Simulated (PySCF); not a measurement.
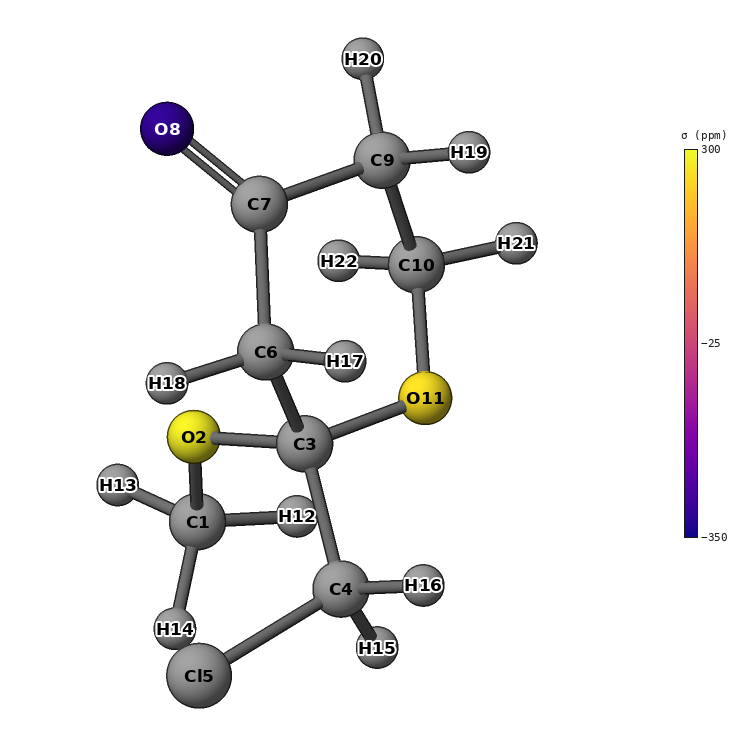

Atoms are coloured by their isotropic NMR shieldings (O only, the others grey). The computed structure is the end point of a PBE0-D3(BJ)/def2-SVP optimisation. No frequency run is at hand to confirm it as a minimum. Properties computed with GIAO PBE0/pcSseg-1 NMR shielding, non-relativistic, IEF-PCM dichloromethane (PySCF 2.14.0).

Give the isotropic NMR shieldings of the O atoms atom by atom.

```csv
atom,σ (ppm)
O2,283.8
O8,−305.9
O11,260.9
```

The PBE0/pcSseg-1 NMR shielding run behind this (22 atoms in its input) took 2.5 min on one thread (processor not recorded).
